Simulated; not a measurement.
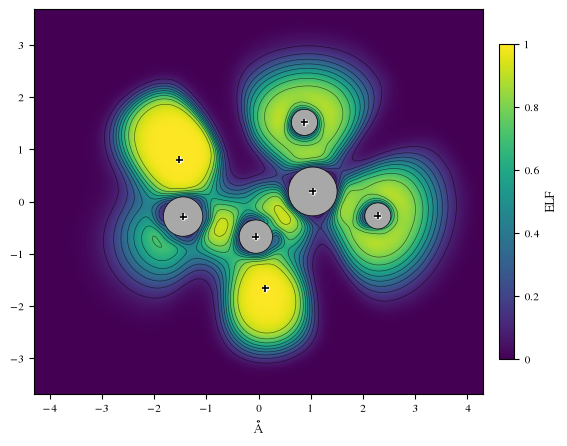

The ELF on a plane through atoms (crosses mark nuclei in the plane; grey discs cover the cores).

Method: RKS PBE0-D4/def2-TZVPP.

Candidates:
A. CH4BF2N···H2
B. AlClH5NSi
C. CH6FGeN

### Which system is this?

Candidate A: CH4BF2N···H2 on the plane of atoms C3, N2 and H8, which holds B, N, C, F and H. B–F (1.33 Å): the ELF peaks at about 0.85 between the atoms, as expected for a polar covalent bond. B–N (1.39 Å): the ELF peaks at about 0.95 between the atoms, as expected for a short, strongly polar bond.

Time and hardware: 3 timed runs behind this (PBE0-D4/def2-TZVPP; inputs of 9 to 11 atoms) took 2.1 to 2.6 s of wall time each, on 4 threads of Arm Neoverse V1. The hosts were shared with other jobs. The program was a development build.
